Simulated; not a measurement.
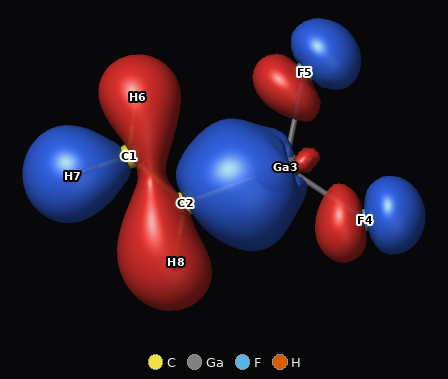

Figure 1: C2H3F2Ga. The HOMO−1 at ±0.08 Å⁻³ᐟ² (blue and red are the two phases), seen across its widest extent.

Geometry: PBE0-D4/def2-TZVP.

All numbers below come from RKS PBE0-D4/def2-TZVPP.

```yaml
atoms:
  - { symbol: C, position_ang: [0.3344, -0.3519, 1.3428] }
  - { symbol: C, position_ang: [-0.1312, -0.6977, 0.1455] }
  - { symbol: Ga, position_ang: [-0.2464, 0.6016, -1.2635] }
  - { symbol: F, position_ang: [-0.8244, 0.3194, -2.8843] }
  - { symbol: F, position_ang: [0.2451, 2.2613, -1.0256] }
  - { symbol: H, position_ang: [0.6615, 0.6586, 1.5684] }
  - { symbol: H, position_ang: [0.4088, -1.0713, 2.1546] }
  - { symbol: H, position_ang: [-0.4478, -1.7200, -0.0380] }
```

> Describe this orbital and give its energy.

By Hirshfeld shares it lies mainly on C2 (about 30 %), Ga3 (about 20 %), C1 (about 10 %), F4 (about 10 %), F5 (about 10 %) and H8 (about 10 %); it is symmetric in the molecular plane (an in-plane orbital: σ, lone-pair or in-plane π type). Its energy is −9.40 eV.

Run time: a run of the PBE0-D4/def2-TZVPP single point behind this (8 atoms in its input) took 1.3 s (wall time) on 4 threads of Intel Xeon 6975P-C. Command: `dft run in.yaml --threads 4 --pin off --events-out ev --progress --plain --max-ram 10444MiB`. The host was shared with other jobs. The program was a development build.
